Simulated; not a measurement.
**Geometry relaxation, with input and output: Ru3N4 (part 1 of 2)**

- system: Ru3N4 (7 atoms in the cell)
- method: DFT PBE, scalar-relativistic, plane waves, PAW, no spin polarisation

The structure was made by a generator, so it may or may not be a known phase. Figures and captions count atoms from 1; the log counts them from 0 in places.

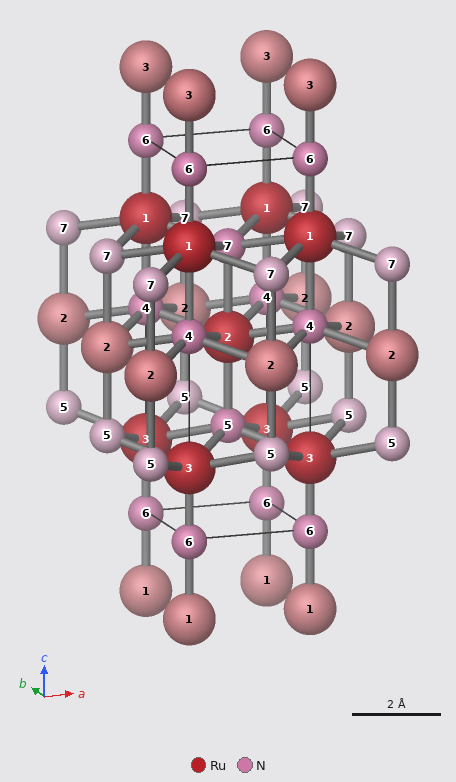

Figure 1. The starting structure (ball-and-stick view of the cell of the calculation, seen slightly off an axis; neighbours outside the cell are drawn fainter; atoms are numbered from 1 in the order of the input). An atom can appear more than once, as a periodic image. Near neighbours in the periodic cell (some may lie outside the picture): Ru has 6 N at 1.81 to 2.12 Å; Ru has 5 N at 1.72 to 2.13 Å; N has 5 Ru at 2.07 to 2.13 Å; N has 2 Ru at 1.72 to 1.81 Å.

### Summary

```tsv
quantity	value
outcome	converged
space group (tolerance 0.01 Å)	P4mm (99)
electrons treated	68
free energy	−19167.6237 eV
Fermi energy	16.702 eV
gap on the k-point mesh	none (metallic)
pressure	0.00 GPa
final volume	74.22 Å³
largest force (length of the vector) at the end	0.007 eV/Å
final cell	a = 2.913 Å, b = 2.913 Å, c = 8.747 Å, α = 90.00°, β = 90.00°, γ = 90.00°
hardware	1 thread of Intel Xeon @ 2.50GHz (Skylake/Cascade Lake), 192 GiB of memory available, shared host
wall time	3 min
peak memory	0.56 GiB
```

### Input
```yaml
crystal:
  lattice:
    - [2.9172864275, 0.0, 0.0]
    - [0.0, 2.9172864275, 0.0]
    - [0.0, 0.0, 8.7190594953]
  atoms:
    - { symbol: Ru, position: [0.0, 0.0, 0.7864438468] }
    - { symbol: Ru, position: [0.5, 0.5, 0.4921393863] }
    - { symbol: Ru, position: [0.0, 0.0, 0.1919617965] }
    - { symbol: "N", position: [0.0, 0.0, 0.5453444304] }
    - { symbol: "N", position: [0.5, 0.5, 0.254493106] }
    - { symbol: "N", position: [0.0, 0.0, 0.9942743503] }
    - { symbol: "N", position: [0.5, 0.5, 0.7353430836] }
basis:
  ecutwfc: 420
kpoints:
  mp_grid: { grid: [12, 12, 6] }
hamiltonian:
  xc: pbe
scf:
  occupations: { method: gaussian, width: 0.1 }
output:
  forces: true
  stress: true
  eigenvalues: true
relax:
  adjacent_minimum: "off"
  f_tol: 0.01
  max_steps: 80
  cell: { stress_tol: 0.05 }
```

Launch command:
```bash
dft run input.yaml --threads 1 --pin off --max-ram 2560MiB --backend cpu --events-out ev --progress --plain --runs-dir out
```

### The program's output
```
Engine: dft, x86_64-unknown-linux-gnu
Pseudopotentials: kind: paw
Pseudopotential: Ru, paw, valence charge 16, recommended cutoff 420 eV (normal), Ru.paw
Pseudopotential: N, paw, valence charge 5, recommended cutoff 420 eV (normal), N.paw
Functional definition: PBE
  parameter kappa = 0.804
  parameter beta = 0.06672455060314922
  exchange = pbe_x(kappa = kappa, mu = beta*pi^2/3)
  correlation = pbe_c(beta = beta)
Crystal: 7 atoms, lattice volume = 74.204 Å³
Basis set: ecut = 420 eV, 1417 PW (Γ), exchange–correlation on 40×40×120 points (8 copies of the dense FFT grid, shifted against one another)
Bands: 41, of which v1, the nominal top of the filled ones, is band 34 counted from 1 (33 counted from 0)
Symmetry: 8 space group operations
Space group: P4mm (ITA 99), of the structure as read, at distance tolerance 4.2e-5 Å
k-points: 112 of 864 (time reversal used)
Non-local potential: Ru, projectors of the file, l = 0: 3, l = 1: 2, l = 2: 2, l = 3: 1
Non-local potential: N, projectors of the file, l = 0: 2, l = 1: 2, l = 2: 1
PAW form: soft (Blöchl's): semilocal exchange-correlation on the pseudo side does not see the compensation charge
PAW one-centre angular grid: Ru, 590 points (default); XC on 64 Gauss nodes
PAW one-centre angular grid: N, 110 points (default); XC on 64 Gauss nodes
Initial density: superposition of atomic densities (neutral atoms: chi_scale 0, normalization atom), corrected by the library's trained network
Initial wavefunctions: pseudopotential atomic-orbital guess
Functional: x = pbe(κ = 0.804, μ = 0.2195149727645171), c = pbe(β = 0.06672455060314922)
SCF iter   1: F=—  HF=-19167.789876 eV  |F-HF|=—  |Δ(HF+E_count)|=         —  Δρ=4.00e-2  dr2=3.92e0  ethr=1.77e-3  ⟨swp⟩=5.9  Hψ=16873  notcnv=0
preconditioner: auto → LDOS  [metal: Δε(μ)=0.005 eV  Ē_g=7.875 eV  σ=0.100 eV  W_gap=0.03  n_scr=26 (ndim 8)  ℏωp=28.6 eV  f_vac=0.022  D(μ)=4.29/eV (n_scr^D=48)  β→1.0]
SCF iter   2: F=—  HF=-19167.645659 eV  |F-HF|=—  |Δ(HF+E_count)|=   1.44e-1  Δρ=1.48e-2  dr2=5.29e-1  ethr=1.77e-3  ⟨swp⟩=2.0  Hψ=6051  notcnv=0  defer=157
SCF iter   3: F=—  HF=-19167.632839 eV  |F-HF|=—  |Δ(HF+E_count)|=   1.28e-2  Δρ=9.14e-3  dr2=2.38e-1  ethr=7.78e-4  ⟨swp⟩=2.0  Hψ=6937  notcnv=0  defer=157
SCF iter   4: F=—  HF=-19167.622035 eV  |F-HF|=—  |Δ(HF+E_count)|=   1.08e-2  Δρ=2.44e-3  dr2=1.51e-2  ethr=3.49e-4  ⟨swp⟩=1.0  Hψ=4870  notcnv=0  defer=138
SCF iter   5: F=—  HF=-19167.621356 eV  |F-HF|=—  |Δ(HF+E_count)|=   6.79e-4  Δρ=5.48e-4  dr2=5.35e-4  ethr=2.23e-5  ⟨swp⟩=1.0  Hψ=4574  notcnv=0  defer=137
SCF iter   6: F=—  HF=-19167.621377 eV  |F-HF|=—  |Δ(HF+E_count)|=   2.10e-5  Δρ=9.51e-5  dr2=4.97e-6  ethr=7.87e-7  ⟨swp⟩=2.0  Hψ=5913  notcnv=0  defer=137
SCF iter   7: F=—  HF=-19167.621404 eV  |F-HF|=—  |Δ(HF+E_count)|=   2.76e-5  Δρ=2.89e-5  dr2=3.14e-7  ethr=7.30e-9  ⟨swp⟩=2.0  Hψ=8154  notcnv=0  defer=137
SCF iter   8: F=-19167.621404 eV  HF=-19167.621404 eV  |F-HF|=5.71e-8  |Δ(HF+E_count)|=   2.00e-8  Δρ=6.23e-6  dr2=6.53e-8  ethr=1.47e-10  ⟨swp⟩=9.4  Hψ=20129  notcnv=0
SCF 1 converged in 8 iterations: F = -19167.621404 eV  dr2 = 6.53e-8
  greatest PAW one-centre occupation: 0.998 electrons in one spin orbital (limit 2), on the Ru atom at site 2 (counted from 0), in its partial waves of l = 0
relax step   1: F+E_penalty+E_count = -19167.62140420 eV  Δ(F+E_penalty+E_count) = +0.000e0 eV  max|allowed force component| = 1.179e-1 eV/Å  Δτ_max = 0.0000 Å  P = +0.067 GPa  Ω = 74.204 Å³  (8 SCF iters, dr2 threshold 1.00e-7 eV, accepted)
Crystal: 7 atoms, lattice volume = 74.217 Å³
Initial density: handed on by an earlier stage of this run
Initial wavefunctions: those handed on with the density
iter 1 solved again at ethr=3.70e-5 eV; its pass at ethr=3.10e-3 eV (dr2=2.52e-2 eV) is discarded
SCF iter   1: F=—  HF=-19167.624334 eV  |F-HF|=—  |Δ(HF+E_count)|=         —  Δρ=3.43e-3  dr2=2.48e-2  ethr=3.70e-5  ⟨swp⟩=1.0  Hψ=17391  notcnv=0
preconditioner: auto → LDOS  [metal: Δε(μ)=0.011 eV  Ē_g=7.870 eV  σ=0.100 eV  W_gap=0.06  n_scr=26 (ndim 8)  ℏωp=28.6 eV  f_vac=0.023  D(μ)=3.98/eV (n_scr^D=40)  β→1.0]
SCF iter   2: F=—  HF=-19167.623799 eV  |F-HF|=—  |Δ(HF+E_count)|=   5.35e-4  Δρ=1.83e-3  dr2=6.87e-3  ethr=3.65e-5  ⟨swp⟩=1.3  Hψ=4675  notcnv=0
SCF iter   3: F=—  HF=-19167.623520 eV  |F-HF|=—  |Δ(HF+E_count)|=   2.79e-4  Δρ=7.38e-4  dr2=1.11e-3  ethr=1.01e-5  ⟨swp⟩=2.0  Hψ=5390  notcnv=0
SCF iter   4: F=—  HF=-19167.623432 eV  |F-HF|=—  |Δ(HF+E_count)|=   8.84e-5  Δρ=1.31e-4  dr2=3.56e-5  ethr=1.63e-6  ⟨swp⟩=2.0  Hψ=5258  notcnv=0
SCF iter   5: F=—  HF=-19167.623454 eV  |F-HF|=—  |Δ(HF+E_count)|=   2.24e-5  Δρ=4.07e-5  dr2=1.86e-6  ethr=5.23e-8  ⟨swp⟩=2.0  Hψ=6244  notcnv=0
SCF iter   6: F=-19167.623454 eV  HF=-19167.623454 eV  |F-HF|=3.48e-7  |Δ(HF+E_count)|=   4.53e-8  Δρ=1.47e-5  dr2=3.86e-7  ethr=1.03e-9  ⟨swp⟩=5.7  Hψ=17733  notcnv=0
SCF 2 converged in 6 iterations: F = -19167.623454 eV  dr2 = 3.86e-7
relax step   2: F+E_penalty+E_count = -19167.62345391 eV  Δ(F+E_penalty+E_count) = -2.050e-3 eV  max|allowed force component| = 4.831e-2 eV/Å  Δτ_max = 0.0102 Å  P = +0.003 GPa  Ω = 74.217 Å³  energy of the carried Pulay correction = -4.331e-5 eV  (6 SCF iters, dr2 threshold 7.00e-7 eV, accepted)
Crystal: 7 atoms, lattice volume = 74.219 Å³
iter 1 solved again at ethr=1.38e-6 eV; its pass at ethr=3.10e-3 eV (dr2=9.40e-4 eV) is discarded
SCF iter   1: F=—  HF=-19167.623530 eV  |F-HF|=—  |Δ(HF+E_count)|=         —  Δρ=6.08e-4  dr2=9.33e-4  ethr=1.38e-6  ⟨swp⟩=1.0  Hψ=17043  notcnv=0
preconditioner: auto → LDOS  [metal: Δε(μ)=0.008 eV  Ē_g=7.873 eV  σ=0.100 eV  W_gap=0.05  n_scr=26 (ndim 8)  ℏωp=28.6 eV  f_vac=0.023  D(μ)=4.13/eV (n_scr^D=48)  β→1.0]
SCF iter   2: F=—  HF=-19167.623518 eV  |F-HF|=—  |Δ(HF+E_count)|=   1.20e-5  Δρ=4.51e-4  dr2=5.65e-4  ethr=1.37e-6  ⟨swp⟩=1.0  Hψ=4595  notcnv=0
SCF iter   3: F=—  HF=-19167.623503 eV  |F-HF|=—  |Δ(HF+E_count)|=   1.51e-5  Δρ=1.27e-4  dr2=4.24e-5  ethr=8.32e-7  ⟨swp⟩=1.3  Hψ=4625  notcnv=0
SCF iter   4: F=—  HF=-19167.623532 eV  |F-HF|=—  |Δ(HF+E_count)|=   2.95e-5  Δρ=2.33e-5  dr2=6.38e-7  ethr=6.24e-8  ⟨swp⟩=2.0  Hψ=4923  notcnv=0
SCF iter   5: F=-19167.623532 eV  HF=-19167.623532 eV  |F-HF|=5.31e-8  |Δ(HF+E_count)|=   8.88e-8  Δρ=8.50e-6  dr2=7.21e-8  ethr=2.15e-10  ⟨swp⟩=6.0  Hψ=19036  notcnv=0
SCF 3 converged in 5 iterations: F = -19167.623532 eV  dr2 = 7.21e-8
relax step   3: F+E_penalty+E_count = -19167.62353203 eV  Δ(F+E_penalty+E_count) = -7.812e-5 eV  max|allowed force component| = 2.997e-2 eV/Å  Δτ_max = 0.0013 Å  P = -0.002 GPa  Ω = 74.219 Å³  energy of the carried Pulay correction = -4.887e-5 eV  (5 SCF iters, dr2 threshold 1.46e-7 eV, accepted)
Crystal: 7 atoms, lattice volume = 74.210 Å³
iter 1 solved again at ethr=5.97e-7 eV; its pass at ethr=3.10e-3 eV (dr2=4.06e-4 eV) is discarded
SCF iter   1: F=—  HF=-19167.623530 eV  |F-HF|=—  |Δ(HF+E_count)|=         —  Δρ=4.68e-4  dr2=4.09e-4  ethr=5.97e-7  ⟨swp⟩=1.0  Hψ=17021  notcnv=0
preconditioner: auto → LDOS  [metal: Δε(μ)=0.008 eV  Ē_g=7.875 eV  σ=0.100 eV  W_gap=0.05  n_scr=26 (ndim 8)  ℏωp=28.6 eV  f_vac=0.023  D(μ)=4.13/eV (n_scr^D=48)  β→1.0]
SCF iter   2: F=—  HF=-19167.623534 eV  |F-HF|=—  |Δ(HF+E_count)|=   3.87e-6  Δρ=4.41e-4  dr2=5.54e-4  ethr=5.97e-7  ⟨swp⟩=2.2  Hψ=6794  notcnv=0
SCF iter   3: F=—  HF=-19167.623513 eV  |F-HF|=—  |Δ(HF+E_count)|=   2.06e-5  Δρ=7.74e-5  dr2=1.33e-5  ethr=5.97e-7  ⟨swp⟩=1.0  Hψ=4596  notcnv=0
SCF iter   4: F=—  HF=-19167.623541 eV  |F-HF|=—  |Δ(HF+E_count)|=   2.75e-5  Δρ=1.69e-5  dr2=2.22e-7  ethr=1.96e-8  ⟨swp⟩=2.2  Hψ=6278  notcnv=0
SCF iter   5: F=-19167.623541 eV  HF=-19167.623541 eV  |F-HF|=1.05e-8  |Δ(HF+E_count)|=   1.45e-8  Δρ=5.79e-6  dr2=1.73e-8  ethr=8.26e-11  ⟨swp⟩=5.3  Hψ=17589  notcnv=0
SCF 4 converged in 5 iterations: F = -19167.623541 eV  dr2 = 1.73e-8
relax step   4: F+E_penalty+E_count = -19167.62354092 eV  Δ(F+E_penalty+E_count) = -8.892e-6 eV  max|allowed force component| = 2.329e-2 eV/Å  Δτ_max = 0.0021 Å  P = +0.029 GPa  Ω = 74.210 Å³  energy of the carried Pulay correction = -1.879e-5 eV  (5 SCF iters, dr2 threshold 5.61e-8 eV, rejected (line search))
Crystal: 7 atoms, lattice volume = 74.224 Å³
iter 1 solved again at ethr=2.60e-7 eV; its pass at ethr=3.10e-3 eV (dr2=1.77e-4 eV) is discarded
SCF iter   1: F=—  HF=-19167.623530 eV  |F-HF|=—  |Δ(HF+E_count)|=         —  Δρ=4.39e-4  dr2=1.73e-4  ethr=2.60e-7  ⟨swp⟩=1.9  Hψ=18108  notcnv=0
preconditioner: auto → LDOS  [metal: Δε(μ)=0.004 eV  Ē_g=7.873 eV  σ=0.100 eV  W_gap=0.02  n_scr=26 (ndim 8)  ℏωp=28.6 eV  f_vac=0.023  D(μ)=4.11/eV (n_scr^D=48)  β→1.0]
SCF iter   2: F=—  HF=-19167.623527 eV  |F-HF|=—  |Δ(HF+E_count)|=   3.08e-6  Δρ=2.11e-4  dr2=1.08e-4  ethr=2.54e-7  ⟨swp⟩=2.4  Hψ=6786  notcnv=0
SCF iter   3: F=—  HF=-19167.623521 eV  |F-HF|=—  |Δ(HF+E_count)|=   5.42e-6  Δρ=8.12e-5  dr2=1.55e-5  ethr=1.59e-7  ⟨swp⟩=1.4  Hψ=4953  notcnv=0
SCF iter   4: F=—  HF=-19167.623554 eV  |F-HF|=—  |Δ(HF+E_count)|=   3.30e-5  Δρ=1.85e-5  dr2=4.70e-7  ethr=2.28e-8  ⟨swp⟩=2.2  Hψ=6099  notcnv=0
SCF iter   5: F=—  HF=-19167.623552 eV  |F-HF|=—  |Δ(HF+E_count)|=   2.70e-6  Δρ=5.45e-6  dr2=3.16e-8  ethr=6.91e-10  ⟨swp⟩=2.3  Hψ=7683  notcnv=0
SCF iter   6: F=—  HF=-19167.623552 eV  |F-HF|=—  |Δ(HF+E_count)|=  4.07e-10  Δρ=1.90e-6  dr2=3.14e-9  ethr=4.65e-11  ⟨swp⟩=2.0  Hψ=6926  notcnv=0
SCF iter   7: F=—  HF=-19167.623552 eV  |F-HF|=—  |Δ(HF+E_count)|=  2.91e-11  Δρ=6.97e-7  dr2=4.30e-10  ethr=4.62e-12  ⟨swp⟩=2.8  Hψ=7315  notcnv=0
SCF iter   8: F=-19167.623552 eV  HF=-19167.623552 eV  |F-HF|=2.55e-11  |Δ(HF+E_count)|=  2.18e-11  Δρ=1.73e-7  dr2=3.19e-11  ethr=1.00e-12  ⟨swp⟩=4.1  Hψ=15552  notcnv=0
SCF 5 converged in 8 iterations: F = -19167.623552 eV  dr2 = 3.19e-11
relax step   5: F+E_penalty+E_count = -19167.62355173 eV  Δ(F+E_penalty+E_count) = -1.970e-5 eV  max|allowed force component| = 6.796e-3 eV/Å  Δτ_max = 0.0010 Å  P = -0.003 GPa  Ω = 74.224 Å³  energy of the carried Pulay correction = -6.415e-5 eV  (8 SCF iters, accepted)
Initial wavefunctions: pseudopotential atomic-orbital guess (no wavefunctions were taken with the density)
iter 1 solved again at ethr=2.92e-7 eV; its pass at ethr=3.10e-3 eV (dr2=1.99e-4 eV) is discarded
SCF iter   1: F=—  HF=-19167.623634 eV  |F-HF|=—  |Δ(HF+E_count)|=         —  Δρ=2.80e-5  dr2=8.41e-8  ethr=2.92e-7  ⟨swp⟩=4.0  Hψ=28783  notcnv=0
eigensolver tolerance schedule: the retry pair's looser diagonalisation over-reported the residual by 2363.26 of it (diagonalisation noise at 0.29 of the residual, at the tolerance the schedule requests for it); recorded, not acted on — ethr = c·dr2/N_el stays at c = 1.0e-1
preconditioner: auto → LDOS  [metal: Δε(μ)=0.004 eV  Ē_g=7.873 eV  σ=0.100 eV  W_gap=0.02  n_scr=26 (ndim 8)  ℏωp=28.6 eV  f_vac=0.023  D(μ)=4.12/eV (n_scr^D=48)  β→1.0]
SCF iter   2: F=—  HF=-19167.623666 eV  |F-HF|=—  |Δ(HF+E_count)|=   3.29e-5  Δρ=1.51e-5  dr2=1.30e-7  ethr=1.24e-10  ⟨swp⟩=3.1  Hψ=11421  notcnv=0
SCF iter   3: F=—  HF=-19167.623666 eV  |F-HF|=—  |Δ(HF+E_count)|=   9.84e-9  Δρ=5.16e-6  dr2=1.33e-8  ethr=1.24e-10  ⟨swp⟩=2.0  Hψ=6550  notcnv=0
SCF iter   4: F=—  HF=-19167.623666 eV  |F-HF|=—  |Δ(HF+E_count)|=   1.86e-9  Δρ=2.37e-6  dr2=5.79e-9  ethr=1.96e-11  ⟨swp⟩=2.0  Hψ=6395  notcnv=0
SCF iter   5: F=—  HF=-19167.623666 eV  |F-HF|=—  |Δ(HF+E_count)|=  1.93e-10  Δρ=1.03e-6  dr2=7.26e-10  ethr=8.51e-12  ⟨swp⟩=2.2  Hψ=6341  notcnv=0
SCF iter   6: F=-19167.623666 eV  HF=-19167.623666 eV  |F-HF|=3.64e-11  |Δ(HF+E_count)|=  1.27e-10  Δρ=2.50e-7  dr2=4.03e-11  ethr=1.00e-12  ⟨swp⟩=3.2  Hψ=20328  notcnv=0
SCF 6 converged in 6 iterations: F = -19167.623666 eV  dr2 = 4.03e-11
relax step   6: F+E_penalty+E_count = -19167.62366642 eV  Δ(F+E_penalty+E_count) = -1.147e-4 eV  max|allowed force component| = 6.733e-3 eV/Å  Δτ_max = 0.0000 Å  P = -0.001 GPa  Ω = 74.224 Å³  stress off target by 2.47e-2 GPa  SCF on the basis re-selected at this cell (its energy is not comparable with the rows above)  (6 SCF iters)
```
